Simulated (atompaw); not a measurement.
**Mn: pseudopotential generation**

- system: manganese (Mn, Z = 25), core [Ar], reference valence 3d5 4s1.5 4p0.5, valence charge 7.
- method: PAW (atompaw) potential, PBE, scalar-relativistic, made with atompaw 4.2.0.5

## The input
```
Mn 25
GGA-PBE scalarrelativistic loggrid 1500 logderivrange -3 5 201
4 4 3 0 0 0
4 0 1.5
4 1 0.5
3 2 5
0 0 0
c
c
c
v
c
c
v
v
2
3.00 2.35 2.20 2.30
y
0.05
n
y
0.64
n
y
0.1
n
custom polynom2 7 10 vanderbiltortho sinc
bessel
3.00
3.00
3.00
3.00
1.15
1.15
```

The lines that ask for output files, and the closing END, are left off the end of the input.

Hardware: 1 CPU thread, shared host.

Launched with:
```bash
atompaw < Mn.input > Mn.log
```

## The program's output
```
 Completed calculations for Mn (AE)

 Exchange-correlation type: GGA, Perdew-Burke-Ernzerhof

 Radial integration grid is logarithmic
 r0 =   3.3078265E-04 h =   8.2695663E-03   n =      1500 rmax =   8.0000000E+01

 Scalar relativistic calculation

 AEatom converged in  44 iterations
   nz     =  25.00
   delta  =       8.814516360714E-17

 All Electron Orbital energies:
  n  l      occupancy      energy
  1  0      2.0000000E+00 -4.7262583E+02
  2  0      2.0000000E+00 -5.4738537E+01
  3  0      2.0000000E+00 -6.3742716E+00
  4  0      1.5000000E+00 -4.1393419E-01
  2  1      6.0000000E+00 -4.6377559E+01
  3  1      6.0000000E+00 -4.0749497E+00
  4  1      5.0000000E-01 -1.3021429E-01
  3  2      5.0000000E+00 -5.5767157E-01

 Total energy
   Total                    :    -2316.45205880893127

 ---
 Completed calculations for Mn (SC)

 Exchange-correlation type: GGA, Perdew-Burke-Ernzerhof

 Radial integration grid is logarithmic
 r0 =   3.3078265E-04 h =   8.2695663E-03   n =      1500 rmax =   8.0000000E+01

 Scalar relativistic calculation

 SCatom converged in   1 iterations
   nz     =  25.00
   delta  =       8.990310708672E-17

 Valence Electron Orbital energies:
  n  l      occupancy      energy
   4  0      1.5000000E+00 -4.1393419E-01
   4  1      5.0000000E-01 -1.3021429E-01
   3  2      5.0000000E+00 -5.5767156E-01

 Total energy
   Total                    :    -2316.45205880205867
   Valence                  :     -123.55371830413658

 PAW parameters:
       lmax =            2
         rc =    3.0008714927452780
        irc =         1103
   rc_shape =    2.3609296202587382
    rc_vloc =    2.2097719846193598
    rc_core =    2.3030704945618932
   Vloc: truncated form - Vps(r)=A.sin(qr)/r for r<rc
   Projector type: improved polynomial pseudization + Vanderbilt ortho.
   Sinc^2 compensation charge shape zeroed at   2.3609E+00

 Number of basis functions     6
 No.   n  nodes  l      Energy         Cp coeff         Occ
  1    4    3    0   -0.4139342E+00  0.1800183E+03  0.1500000E+01
  2  999    4    0    0.5000000E-01  0.1762610E+02  0.0000000E+00
  3    4    2    1   -0.1302143E+00  0.1247691E+03  0.5000000E+00
  4  999    3    1    0.6400000E+00  0.8503842E+01  0.0000000E+00
  5    3    0    2   -0.5576716E+00 -0.2489518E+02  0.5000000E+01
  6  999    1    2    0.1000000E+00 -0.3756287E+02  0.0000000E+00

 Eigenvalues of overlap operator (in the basis of projectors):
    1        2.06238103E-01
    2        4.16959404E-01
    3        1.61722150E+00
    4        3.01251688E+02
    5        1.07980718E+03
    6        4.38593856E+03

 Orbital leakage outside PAW augmentation regions
   orb  is_core?  %out_of_sphere
   1 0    T           0.00
   2 0    T           0.00
   3 0    T           0.00
   4 0    F          45.41
   2 1    T           0.00
   3 1    T           0.03
   4 1    F          75.41
   3 2    F           2.77

 Summary of PAW energies
   Total valence energy     :   -123.55372244643327
   Smooth energy            :     20.74677509057132
   One center               :   -144.30049753700459
   Smooth kinetic           :     18.70955684504584
   Vloc energy              :      2.99526591342395
   Smooth exch-corr         :     -3.83671106538169
   One-center xc            :    -99.95415004017239
```

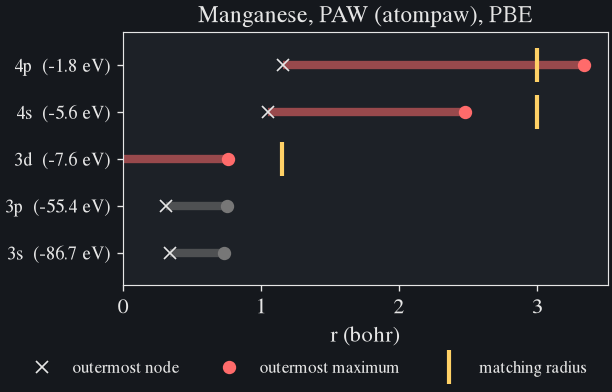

**Figure 1.** Outer shells of the all-electron reference atom: each bar runs from the outermost node (or the nucleus) to the outermost maximum of u(r); the tick is the radius chosen for the pseudo-wave. Shells without a tick have no pseudo-wave of their own. Levels, nodes and maxima are from ld1.x, scalar-relativistic.

- Radii against the shells: 3d: 1.15 bohr, outside the maximum; 4s: 3.00 bohr, outside the maximum; 4p: 3.00 bohr, between node and maximum.

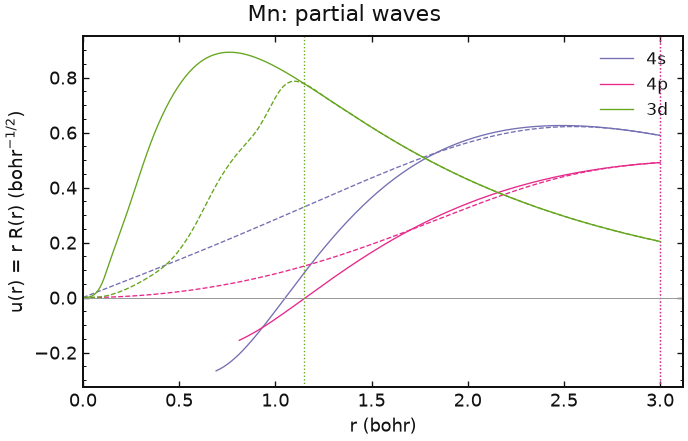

**Figure 2.** All-electron valence functions (solid) with their pseudo partners (dashed). Dotted lines mark the matching radii. The innermost oscillations of some all-electron curves aren't drawn. Pseudo-waves: 4s has no node; 4p has no node; 3d has no node.

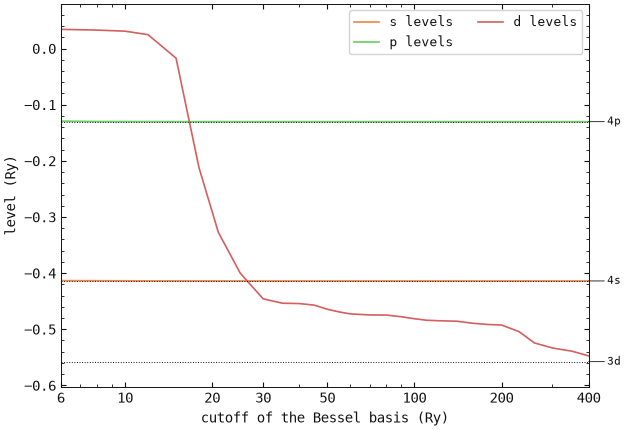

**Figure 3.** The pseudo-atom Hamiltonian at the reference potential is diagonalised in spherical Bessel functions (20 bohr box) up to the cutoff. Curves: the lowest levels of each channel that holds a bound state. Dotted lines: the all-electron valence levels.

- Ghost states: no ghost state below the valence levels in the s, p, d, f channels. Not every valence level is met: 3d ends 0.010 Ry too high at the highest cutoff, where a miss can come from the basis as well as from the potential.
- All-electron valence levels: 4s: -0.41 Ry; 4p: -0.13 Ry; 3d: -0.56 Ry.

## Key numbers

- outcome: generated; 3d isn't converged at 400 Ry in the Bessel test
- ghost test: no ghost state below the valence levels in the s, p, d, f channels (spherical-Bessel basis up to 400 Ry, 20 bohr box)
- lowest eigenvalue of the overlap operator S in a Bessel basis (separate test): 0.87 (s channel)
- overlap eigenvalues printed by atompaw (projector basis): 0.206, 0.417, 1.62, 301, 1.08e+03, 4.39e+03
- share of each valence orbital outside the PAW sphere: 4s 45 %, 4p 75 %, 3d 3 %
- range over which the phases arctan(r u′/u) at the test radius agree within 0.05 rad (a looser test near the poles than one of phase shifts): s: up to about 2.2 Ry; p: up to about 3.3 Ry; d: up to about 4.5 Ry
- valence energy, all-electron and PAW: −123.5537 and −123.5537 Ry
- wall time: 12 s

## Notes

In the spherical-Bessel test 3d stands at −0.547 Ry at the top cutoff of 400 Ry, still falling, against −0.558 Ry all-electron. No cutoff can be given.
